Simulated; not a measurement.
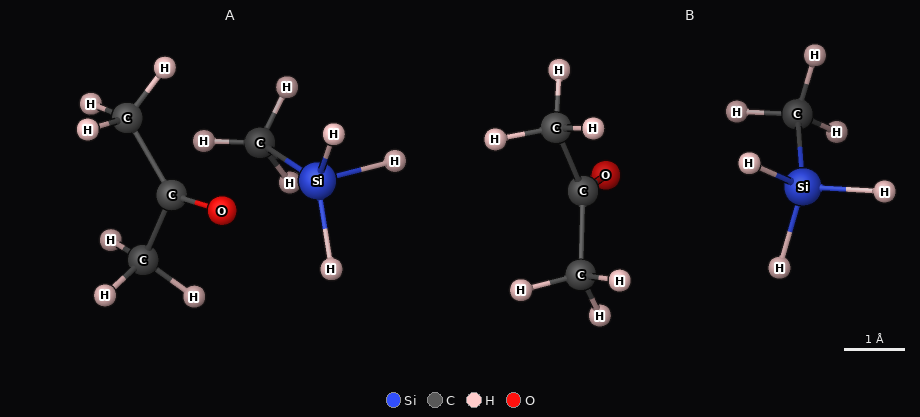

Two geometries of C4H12OSi (started from a transition state, displaced along its imaginary mode), drawn at one scale. One is the start of a relaxation, the other its converged end. The picture is a ball-and-stick view, seen at a tilt.

Theory: RKS PBE0-D4/def2-TZVP. Settings: force threshold 0.005 eV/Å; at most 200 steps.

**Which one is relaxed?**

Structure B is the relaxed one. After 92 accepted moves (104 points after the start) the energy has fallen by 2.111 eV. Largest force component: 4.6 eV/Å at the start, 0.0035 eV/Å at the end. The line search rejected the trial steps at points 10, 25, 34, 35, 41, 55, 57, 64 and more of the run, counted from 0. The forces were under the threshold at step 50 (counted from 0), but the run went on from there. The largest move after the best rigid fit is that of the O atom, 3.00 Å. By element the largest moves are O 3.00 Å, H 2.27 Å, C 1.43 Å, Si 0.53 Å. Near-neighbour distances that change, for instance: O–Si 2.076 → 3.518 Å, C–Si 2.507 → 3.714 Å, C–H 0.972 → 1.092 Å, H–Si 1.545 → 1.490 Å. Bond angles that change, for instance: Si–C–H 134.9° → 109.8°, C–Si–H 90.0° → 111.2°, Si–C–H 93.2° → 110.7°. Among other motions, groups turn about C–C by about 35°, C–C by about 35°. The run took about 130 s of wall time on a shared GPU.

Hardware: one NVIDIA H100 GPU, with 4 threads of AMD EPYC 7R13. The host and GPU were shared with other jobs. The program was a development build.
